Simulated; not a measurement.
# The 3-layer graphene (AB) between two gates

How do the bands of the 3-layer graphene (AB) follow a displacement field between two gates?

Main program and level: unnamed code; plane-wave DFT, PBE-D3(BJ), built-in PAW (set soft_1); PAW set soft_1, in the first sound run; inputs show where later runs differ.

## (1) The starting structure

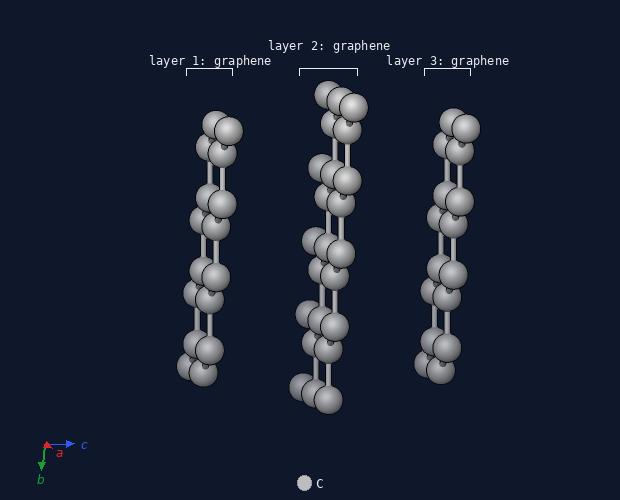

Start, viewed from the side, with the c axis across the page; carbon light grey. 2×4×1 cells are drawn. Bonds to atoms that aren't drawn are left out. Some periodic images of atoms are drawn too.

The cell holds 6 atoms: 6 C. Its edges and angles: a = 2.467 Å, b = 2.467 Å, c = 44.400 Å, α = 90.0°, β = 90.0°, γ = 120.0°. Regions: layer 1: graphene, 2 atoms (2 C); layer 2: graphene, 2 atoms (2 C); layer 3: graphene, 2 atoms (2 C). Vacuum lies along c.

## (2) Relaxation

The starting cell is a guess, so the in-plane lattice and the atoms are relaxed first, with the slab cut off from its images along the normal.

File input.yaml:

```yaml
crystal:
  lattice:
    - [2.467, 0.0, 0.0]
    - [-1.2335, 2.1364846711, 0.0]
    - [0.0, 0.0, 44.4000000018]
  atoms:
    - { symbol: C, position: [0.6666666667, 0.3333333333, 0.4245495495] }
    - { symbol: C, position: [0.3333333333, 0.6666666667, 0.4245495495] }
    - { symbol: C, position: [0.0, 0.0, 0.5] }
    - { symbol: C, position: [0.6666666667, 0.3333333333, 0.5] }
    - { symbol: C, position: [0.6666666667, 0.3333333333, 0.5754504505] }
    - { symbol: C, position: [0.3333333333, 0.6666666667, 0.5754504505] }
  periodic: [true, true, false]
kpoints:
  mp_grid: { grid: [18, 18, 1] }
hamiltonian:
  xc: pbe
  dispersion: d3bj
  pseudopotentials: { kind: paw, paw: { folder: soft_1 } }
scf:
  occupations: { method: fermi_dirac, width: 0.05 }
  convergence: { dr2_threshold: 1.0e-09 }
relax:
  f_tol: 0.004
  max_steps: 90
  cell: {}
output:
  write_potential: true
  write_density: true
  volumetric_format: npy
```

The run is started by

```console
> dft run input.yaml --threads 4 --pin off --max-ram 8192MiB --backend cpu --events-out ev --progress --plain --runs-dir out
```

Numbers of over 12 decimals in the logs are rounded to 6 here.

What it wrote:

```text
Warning: relax.cell: scf.convergence.dr2_threshold = 1e-9 eV is looser than the 2.15138584985e-10 eV advised for a relaxation that steers and ends on the stress (1e-10 eV for each atom of the cell: 6, times the square of relax.cell.stress_2d_tol = 0.05 N/m over 16.7 Å (the atoms' height at the walk's start and 5 Å past either face), 2.994e-2 GPa, over a crystal's default 0.05). What an SCF threshold leaves in a stress goes as its square root, and in the free energy as the threshold itself, and one threshold admits the most on a small cell: [figures from the program's tests cut] Set scf.convergence.dr2_threshold to 2.15138584985e-10 eV or tighter. [rest of the remark cut]
Engine: dft, x86_64-unknown-linux-gnu
Pseudopotentials: kind: paw
Pseudopotential: C, paw, valence charge 4, recommended cutoff 420 eV (normal), soft_1/C.paw
Functional definition: PBE
  parameter kappa = 0.804
  parameter beta = 0.066725
  exchange = pbe_x(kappa = kappa, mu = beta*pi^2/3)
  correlation = pbe_c(beta = beta)
Crystal: 6 atoms, lattice volume = 234.019 Å³
Basis set: ecut = 420 eV, 4403 PW (Γ), exchange–correlation on 36×36×600 points (8 copies of the dense FFT grid, shifted against one another)
Bands: 18, of which v1, the nominal top of the filled ones, is band 12 counted from 1 (11 counted from 0)
Symmetry: 12 space group operations
Space group: P-6m2 (ITA 187), of the structure as read, at distance tolerance 6.2e-5 Å
k-points: 37 of 324 (time reversal used)
Non-local potential: C, projectors of the file, l = 0: 2, l = 1: 2, l = 2: 1
PAW form: soft (Blöchl's): semilocal exchange-correlation on the pseudo side does not see the compensation charge
PAW one-centre angular grid: C, 110 points (default); XC on 64 Gauss nodes
Initial density: superposition of atomic densities (neutral atoms: chi_scale 0, normalization atom)
Initial wavefunctions: pseudopotential atomic-orbital guess
Functional: x = pbe(κ = 0.804, μ = 0.219515), c = pbe(β = 0.066725)
SCF iter   1: F=—  HF=-1509.667356 eV  |F-HF|=—  |Δ(HF+E_count)|=         —  Δρ=6.07e-2  dr2=7.62e0  ethr=3.10e-3  ⟨swp⟩=15.6  Hψ=6905  notcnv=0
preconditioner: auto → LDOS  [metal: Δε(μ)=0.039 eV  Ē_g=16.287 eV  σ=0.050 eV  W_gap=0.19  n_scr=26 (ndim 8)  ℏωp=11.9 eV  f_vac=0.750  D(μ)=0.24/eV (n_scr^D=6)  β→1.0]
SCF iter   2: F=—  HF=-1506.919605 eV  |F-HF|=—  |Δ(HF+E_count)|=    2.75e0  Δρ=2.16e-2  dr2=1.18e0  ethr=3.10e-3  ⟨swp⟩=6.6  Hψ=2415  notcnv=0  defer=52
SCF iter   3: F=—  HF=-1506.396644 eV  |F-HF|=—  |Δ(HF+E_count)|=   5.23e-1  Δρ=3.15e-3  dr2=2.99e-2  ethr=3.10e-3  ⟨swp⟩=5.1  Hψ=2061  notcnv=0  defer=56
SCF iter   4: F=—  HF=-1506.391826 eV  |F-HF|=—  |Δ(HF+E_count)|=   4.82e-3  Δρ=2.34e-3  dr2=1.48e-2  ethr=1.24e-4  ⟨swp⟩=5.6  Hψ=2075  notcnv=0  defer=53
SCF iter   5: F=—  HF=-1506.388484 eV  |F-HF|=—  |Δ(HF+E_count)|=   3.34e-3  Δρ=9.00e-4  dr2=2.49e-3  ethr=6.18e-5  ⟨swp⟩=2.9  Hψ=1127  notcnv=0  defer=50
SCF iter   6: F=—  HF=-1506.387966 eV  |F-HF|=—  |Δ(HF+E_count)|=   5.17e-4  Δρ=1.82e-4  dr2=7.04e-5  ethr=1.04e-5  ⟨swp⟩=2.7  Hψ=1256  notcnv=0  defer=50
SCF iter   7: F=—  HF=-1506.387947 eV  |F-HF|=—  |Δ(HF+E_count)|=   1.90e-5  Δρ=3.03e-5  dr2=1.72e-6  ethr=2.93e-7  ⟨swp⟩=2.3  Hψ=1139  notcnv=0  defer=49
SCF iter   8: F=—  HF=-1506.387889 eV  |F-HF|=—  |Δ(HF+E_count)|=   5.87e-5  Δρ=1.07e-5  dr2=2.42e-7  ethr=7.18e-9  ⟨swp⟩=3.0  Hψ=1379  notcnv=0  defer=49
SCF iter   9: F=—  HF=-1506.387889 eV  |F-HF|=—  |Δ(HF+E_count)|=   2.15e-8  Δρ=2.42e-6  dr2=1.51e-8  ethr=1.01e-9  ⟨swp⟩=2.5  Hψ=1174  notcnv=0  defer=49
SCF iter  10: F=-1506.387889 eV  HF=-1506.387889 eV  |F-HF|=8.61e-9  |Δ(HF+E_count)|=   2.60e-8  Δρ=7.56e-7  dr2=6.85e-10  ethr=4.17e-12  ⟨swp⟩=8.7  Hψ=5110  notcnv=0
SCF 1 converged in 10 iterations: F = -1506.387889 eV  dr2 = 6.85e-10
  greatest PAW one-centre occupation: 0.673 electrons in one spin orbital (limit 2), on the C atom at site 3 (counted from 0), in its partial waves of l = 0
relax step   1: F+E_penalty+E_count = -1506.38788861 eV  Δ(F+E_penalty+E_count) = +0.000e0 eV  max|allowed force component| = 1.450e-2 eV/Å  Δτ_max = 0.0000 Å  P = -0.989 N/m  Ω = 234.019 Å³  fix = [c, alpha, beta]  reactions: c -0.000 N/m  (10 SCF iters, accepted)
Crystal: 6 atoms, lattice volume = 233.775 Å³
Initial density: handed on by an earlier stage of this run
Initial wavefunctions: those handed on with the density
iter 1 solved again at ethr=7.53e-4 eV; its pass at ethr=3.10e-3 eV (dr2=1.81e-1 eV) is discarded
SCF iter   1: F=—  HF=-1506.440966 eV  |F-HF|=—  |Δ(HF+E_count)|=         —  Δρ=9.00e-3  dr2=1.76e-1  ethr=7.53e-4  ⟨swp⟩=2.0  Hψ=5640  notcnv=0
preconditioner: auto → LDOS  [metal: Δε(μ)=0.005 eV  Ē_g=14.940 eV  σ=0.050 eV  W_gap=0.03  n_scr=26 (ndim 8)  ℏωp=11.9 eV  f_vac=0.756  D(μ)=0.25/eV (n_scr^D=6)  β→1.0]
SCF iter   2: F=—  HF=-1506.456627 eV  |F-HF|=—  |Δ(HF+E_count)|=   1.57e-2  Δρ=5.37e-3  dr2=2.40e-1  ethr=7.34e-4  ⟨swp⟩=4.9  Hψ=2094  notcnv=0  defer=17
SCF iter   3: F=—  HF=-1506.389962 eV  |F-HF|=—  |Δ(HF+E_count)|=   6.67e-2  Δρ=8.22e-4  dr2=5.42e-3  ethr=7.34e-4  ⟨swp⟩=4.1  Hψ=1754  notcnv=0  defer=43
SCF iter   4: F=—  HF=-1506.388505 eV  |F-HF|=—  |Δ(HF+E_count)|=   1.46e-3  Δρ=2.79e-4  dr2=1.05e-4  ethr=2.26e-5  ⟨swp⟩=3.0  Hψ=1462  notcnv=0  defer=44
SCF iter   5: F=—  HF=-1506.388524 eV  |F-HF|=—  |Δ(HF+E_count)|=   1.96e-5  Δρ=9.84e-5  dr2=1.50e-5  ethr=4.37e-7  ⟨swp⟩=3.0  Hψ=1236  notcnv=0  defer=43
SCF iter   6: F=—  HF=-1506.388600 eV  |F-HF|=—  |Δ(HF+E_count)|=   7.60e-5  Δρ=3.57e-5  dr2=2.07e-6  ethr=6.27e-8  ⟨swp⟩=2.6  Hψ=1159  notcnv=0  defer=43
SCF iter   7: F=—  HF=-1506.388539 eV  |F-HF|=—  |Δ(HF+E_count)|=   6.18e-5  Δρ=7.87e-6  dr2=8.83e-8  ethr=8.62e-9  ⟨swp⟩=2.4  Hψ=1150  notcnv=0  defer=43
SCF iter   8: F=—  HF=-1506.388539 eV  |F-HF|=—  |Δ(HF+E_count)|=   2.46e-7  Δρ=2.04e-6  dr2=6.25e-9  ethr=3.68e-10  ⟨swp⟩=2.7  Hψ=1199  notcnv=0  defer=43
SCF iter   9: F=-1506.388539 eV  HF=-1506.388539 eV  |F-HF|=7.65e-9  |Δ(HF+E_count)|=   4.06e-8  Δρ=6.05e-7  dr2=7.09e-10  ethr=4.17e-12  ⟨swp⟩=10.3  Hψ=4551  notcnv=0
SCF 2 converged in 9 iterations: F = -1506.388539 eV  dr2 = 7.09e-10
relax step   2: F+E_penalty+E_count = -1506.38853896 eV  Δ(F+E_penalty+E_count) = -6.503e-4 eV  max|allowed force component| = 7.724e-3 eV/Å  Δτ_max = 0.0682 Å  P = -0.262 N/m  Ω = 233.775 Å³  energy of the carried Pulay correction = +1.105e-4 eV  fix = [c, alpha, beta]  reactions: c -0.000 N/m  (9 SCF iters, accepted)
Crystal: 6 atoms, lattice volume = 233.693 Å³
iter 1 solved again at ethr=9.34e-5 eV; its pass at ethr=3.10e-3 eV (dr2=2.24e-2 eV) is discarded
SCF iter   1: F=—  HF=-1506.395816 eV  |F-HF|=—  |Δ(HF+E_count)|=         —  Δρ=3.27e-3  dr2=2.29e-2  ethr=9.34e-5  ⟨swp⟩=2.4  Hψ=4915  notcnv=0
preconditioner: auto → LDOS  [metal: Δε(μ)=0.006 eV  Ē_g=14.962 eV  σ=0.050 eV  W_gap=0.03  n_scr=26 (ndim 8)  ℏωp=11.9 eV  f_vac=0.758  D(μ)=0.24/eV (n_scr^D=6)  β→1.0]
SCF iter   2: F=—  HF=-1506.397393 eV  |F-HF|=—  |Δ(HF+E_count)|=   1.58e-3  Δρ=1.90e-3  dr2=3.17e-2  ethr=9.34e-5  ⟨swp⟩=4.4  Hψ=1925  notcnv=0  defer=13
SCF iter   3: F=—  HF=-1506.388840 eV  |F-HF|=—  |Δ(HF+E_count)|=   8.55e-3  Δρ=2.77e-4  dr2=2.02e-4  ethr=9.34e-5  ⟨swp⟩=3.5  Hψ=1432  notcnv=0  defer=14
SCF iter   4: F=—  HF=-1506.388799 eV  |F-HF|=—  |Δ(HF+E_count)|=   4.14e-5  Δρ=1.15e-4  dr2=2.54e-5  ethr=8.40e-7  ⟨swp⟩=3.2  Hψ=1543  notcnv=0  defer=25
SCF iter   5: F=—  HF=-1506.388875 eV  |F-HF|=—  |Δ(HF+E_count)|=   7.56e-5  Δρ=3.64e-5  dr2=2.18e-6  ethr=1.06e-7  ⟨swp⟩=2.2  Hψ=1085  notcnv=0  defer=25
SCF iter   6: F=—  HF=-1506.388810 eV  |F-HF|=—  |Δ(HF+E_count)|=   6.46e-5  Δρ=4.85e-6  dr2=5.32e-8  ethr=9.09e-9  ⟨swp⟩=3.2  Hψ=1333  notcnv=0  defer=26
SCF iter   7: F=—  HF=-1506.388810 eV  |F-HF|=—  |Δ(HF+E_count)|=   1.59e-7  Δρ=1.15e-6  dr2=3.42e-9  ethr=2.22e-10  ⟨swp⟩=2.6  Hψ=1086  notcnv=0  defer=26
SCF iter   8: F=-1506.388810 eV  HF=-1506.388810 eV  |F-HF|=4.18e-9  |Δ(HF+E_count)|=   3.57e-8  Δρ=3.58e-7  dr2=2.24e-10  ethr=4.17e-12  ⟨swp⟩=10.8  Hψ=4571  notcnv=0
SCF 3 converged in 8 iterations: F = -1506.388810 eV  dr2 = 2.24e-10
relax step   3: F+E_penalty+E_count = -1506.38881013 eV  Δ(F+E_penalty+E_count) = -2.712e-4 eV  max|allowed force component| = 6.792e-4 eV/Å  Δτ_max = 0.0248 Å  P = -0.046 N/m  Ω = 233.693 Å³  energy of the carried Pulay correction = +1.476e-4 eV  fix = [c, alpha, beta]  reactions: c -0.000 N/m  (8 SCF iters, accepted)
[...]
relax step   4: F+E_penalty+E_count = -1506.38871291 eV  Δ(F+E_penalty+E_count) = +9.722e-5 eV  max|allowed force component| = 6.768e-4 eV/Å  Δτ_max = 0.0000 Å  P = -0.051 N/m  Ω = 233.693 Å³  fix = [c, alpha, beta]  reactions: c -0.000 N/m  stress off target by 5.07e-2 N/m on what of the cell is left free  SCF on the basis re-selected at this cell (its energy is not comparable with the rows above)  (3 SCF iters)
[...]
relax step   5: F+E_penalty+E_count = -1506.38872390 eV  Δ(F+E_penalty+E_count) = -1.099e-5 eV  max|allowed force component| = 5.488e-5 eV/Å  Δτ_max = 0.0028 Å  P = -0.001 N/m  Ω = 233.675 Å³  energy of the carried Pulay correction = +8.274e-6 eV  fix = [c, alpha, beta]  reactions: c -0.000 N/m  (6 SCF iters, accepted)
iter 1 solved again at ethr=4.32e-7 eV; its pass at ethr=3.10e-3 eV (dr2=1.04e-4 eV) is discarded
SCF iter   1: F=—  HF=-1506.388685 eV  |F-HF|=—  |Δ(HF+E_count)|=         —  Δρ=1.07e-6  dr2=6.35e-10  ethr=4.32e-7  ⟨swp⟩=5.3  Hψ=8921  notcnv=0
eigensolver tolerance schedule: the retry pair's looser diagonalisation over-reported the residual by 163419.36 of it (diagonalisation noise at an unbounded share of the residual, at the tolerance the schedule requests for it); recorded, not acted on — ethr = c·dr2/N_el stays at c = 1.0e-1
preconditioner: auto → LDOS  [metal: Δε(μ)=0.006 eV  Ē_g=14.954 eV  σ=0.050 eV  W_gap=0.03  n_scr=26 (ndim 8)  ℏωp=11.9 eV  f_vac=0.758  D(μ)=0.25/eV (n_scr^D=6)  β→1.0]
SCF iter   2: F=—  HF=-1506.388697 eV  |F-HF|=—  |Δ(HF+E_count)|=   1.17e-5  Δρ=8.65e-7  dr2=5.31e-10  ethr=2.64e-12  ⟨swp⟩=22.1  Hψ=7363  notcnv=0
SCF iter   3: F=-1506.388697 eV  HF=-1506.388697 eV  |F-HF|=8.69e-10  |Δ(HF+E_count)|=   2.35e-9  Δρ=4.04e-7  dr2=7.32e-11  ethr=2.21e-12  ⟨swp⟩=6.8  Hψ=3960  notcnv=0
SCF 6 converged in 3 iterations: F = -1506.388697 eV  dr2 = 7.32e-11
relax step   6: F+E_penalty+E_count = -1506.38869680 eV  Δ(F+E_penalty+E_count) = +2.710e-5 eV  max|allowed force component| = 5.226e-5 eV/Å  Δτ_max = 0.0000 Å  P = -0.001 N/m  Ω = 233.675 Å³  fix = [c, alpha, beta]  reactions: c -0.000 N/m  stress off target by 1.30e-3 N/m on what of the cell is left free  SCF on the basis re-selected at this cell (its energy is not comparable with the rows above)  (3 SCF iters)
basis re-selected at this cell: Δ(F+E_penalty+E_count) = +2.710e-5 eV, ΔP = -0.001 N/m vs the last step (what re-selecting the basis moved, of the pressure what is left beyond the Pulay correction that the steps carried, after the strain that the cell walked since its last selection, with what the two solves' SCF thresholds leave and, on support functions, any second-order correction that the steps lacked; it is no m [...]
WARN: The output density's exchange-correlation potential varies sharply where the density is thin. Do not read a vacuum level from v_tot or v_xc, or from such a field of the output density. On a cell that repeats whose density bears no net charge and no dipole along the vacuum's axis use v_es (v_loc + v_h of the components); under efield.dipole_correction with no amplitude use v_es + v_field, which holds any externa [...]
SCF converged after 3 iterations
Free energy (F): -1506.388697 eV
Harris-Foulkes:  -1506.388697 eV  (|F-HF|=8.69e-10)
Internal energy: -1506.386992 eV  (E = F + TS)
E sigma→0 (E₀):  -1506.387844 eV
Entropy (-TS):   -0.001705 eV (-0.284 meV/atom)
Fermi energy:    -4.278711 eV
--- Per-component energies (eV) ---
  E_band       = -321.920664
  E_kinetic    = 531.161150
  E_local      = -78833.939334  (includes V_loc(G=0)·N_el)
  E_nonlocal   = 140.637227
  E_hartree    = 39117.130663
  E_xc         = -281.768900
  E_vxc        = -346.989055  (∫ρ·V_xc dr)
  E_paw        = -600.595060  (= ΣΔE_a)
  E_vpaw       = -47.052169  (= ΣTr[D̂ρ^β])
  E_aug_tail   = 0.000098  (compensation charges beyond the density's cutoff)
  E_ewald      = 38421.768909
  E_disp       = -0.781745  (pairwise vdW)
  E_smearing   = -0.001705  (= −TS)
  E_closure    = -0.000000  (closes the sum)
  Σ components = -1506.388697   (vs F -1506.388697, Δ=0.00e0)
--- Forces (eV/Å), atoms counted from 1 ---
  atom   1  C     -0.00000000     0.00000000    -0.00005226
  atom   2  C      0.00000000    -0.00000000     0.00001164
  atom   3  C      0.00000000     0.00000000     0.00000000
  atom   4  C      0.00000000    -0.00000000     0.00000000
  atom   5  C     -0.00000000     0.00000000     0.00005226
  atom   6  C     -0.00000000    -0.00000000    -0.00001164
  max |Σ_I F_I| component: 1.48e-16 eV/Å
--- 2D stress c σ (N/m, compression-positive) ---
       -0.001300       0.000000       0.000000
        0.000000      -0.001300       0.000000
        0.000000       0.000000       0.000000
  P = ½ c Tr σ = -0.0013 N/m
--- Band table (eV; the first three rows and the last of 37) ---
  k-point 0: bands = [... 8 lower, -7.3002, -7.3002, -7.2909, -7.2909, -0.7791, -0.6108, 0.2096, 0.2529, ... 2 higher]
  k-point 1: bands = [... 8 lower, -7.5870, -7.4620, -7.4570, -7.4461, -0.6811, -0.5117, 0.3106, 0.3543, ... 2 higher]
  k-point 2: bands = [... 8 lower, -8.4009, -7.8816, -7.8738, -7.8602, -0.3874, -0.2148, 0.6135, 0.6586, ... 2 higher]
  k-point 36: bands = [... 8 lower, -14.8310, -4.7113, -4.2893, -4.2821, -4.2762, -4.2672, -3.8160, 6.0966, ... 2 higher]
  the weakly bound empty levels are not read free of the cell's end (no_gap_told)
--- Relaxed structure (4 steps of the walk, 4 accepted, 2 SCFs on fresh bases) ---
  F+E_penalty+E_count = -1506.38869680 eV   max|allowed force component| = 5.226e-5 eV/Å   (the final SCF, on the basis selected at the relaxed cell)
  cell:  # Å, volume = 233.6751 Å³
    - [2.465184, 0.0, 0.0]
    - [-1.232592, 2.134912, 0.0]
    - [0.0, 0.0, 44.4000000018]
  atoms:
    - { symbol: C, position: [0.666667, 0.333333, 0.423645] }
    - { symbol: C, position: [0.333333, 0.666667, 0.423635] }
    - { symbol: C, position: [-2.4671622769088913e-17, -1.8503717076816665e-17, 0.500000] }
    - { symbol: C, position: [0.666667, 0.333333, 0.500000] }
    - { symbol: C, position: [0.666667, 0.333333, 0.576355] }
    - { symbol: C, position: [0.333333, 0.666667, 0.576365] }
```

Elapsed: 20 s, on 4 threads of Intel Xeon Platinum 8488C (Sapphire Rapids), shared host; peak memory 0.63 GiB; 64 s of CPU time.

Step by step:

```
step  energy less that of the first step (eV)  largest force component (eV/Å)  volume (Å³)
   1                                   0.0000                          0.0145       234.02
   2                                  -0.0006                          0.0077       233.78
   3                                  -0.0009                          0.0007       233.69
  4*                                  -0.0008                          0.0007       233.69
   5                                  -0.0008                          0.0001       233.68
  6*                                  -0.0008                          0.0001       233.68
```

Relaxation steps marked * repeat the geometry before them on a plane-wave basis chosen anew for their cell, so energy and pressure can jump there.

The run keeps the 12 symmetry operations that it works with, so distortions that break them were not tested.

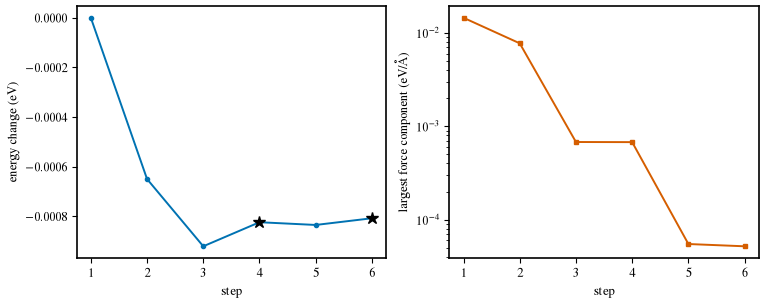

Energy and largest force along the relaxation. Stars mark steps on a basis chosen anew.

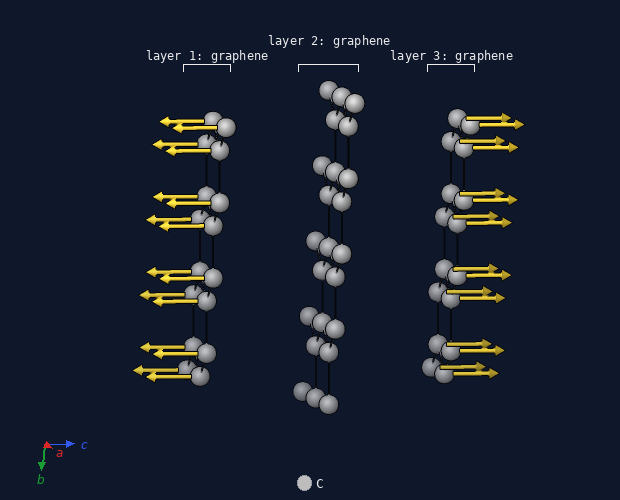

Displacements in the relaxation, exaggerated, measured against the changing cell; the longest in the cell stands for 0.04 Å. Bonds to atoms that aren't drawn are left out. 2×4×1 cells are drawn. Some periodic images of atoms are drawn too.

```
cell as run  before  after  change
      a (Å)   2.467  2.465  -0.1 %
      b (Å)   2.467  2.465  -0.1 %
```

The atoms that moved most (Å, along periodic axes as changes of fractional coordinates times the final cell, across vacuum about the mean position):

```
atom     dx     dy      dz  length
  C2  0.000  0.000  -0.041   0.041
  C6  0.000  0.000   0.041   0.041
  C1  0.000  0.000  -0.040   0.040
  C5  0.000  0.000   0.040   0.040
```

Final coordinates:

```xyz
6
Lattice="2.4652 0.0000 0.0000 -1.2326 2.1349 0.0000 0.0000 0.0000 44.4000" Properties=species:S:1:pos:R:3
C     1.2326    0.7116   18.8098
C     0.0000    1.4233   18.8094
C     0.0000    0.0000   22.2000
C     1.2326    0.7116   22.2000
C     1.2326    0.7116   25.5902
C     0.0000    1.4233   25.5906
```

This step gave:

```
energy at zero smearing : -1506.3878 eV
```

The lattice constant a goes from 2.467 to 2.465 Å.

[end of part 1 of 3]

[Logs are printed without paths, hosts, clocks, repeated set-up lines and the standing remarks that a program may print on its own settings, such as how far it seeks lower states.]

[Hosts, paths, dates, database ids (printed as entryN), source tags and the programs' standing remarks are cut or masked in the printed files.]

[Maps of the electrostatic potential energy from the program leave out the sawtooth potential of an applied field or a dipole correction, so their vacuum need not be flat; planar profiles and work functions include it.]
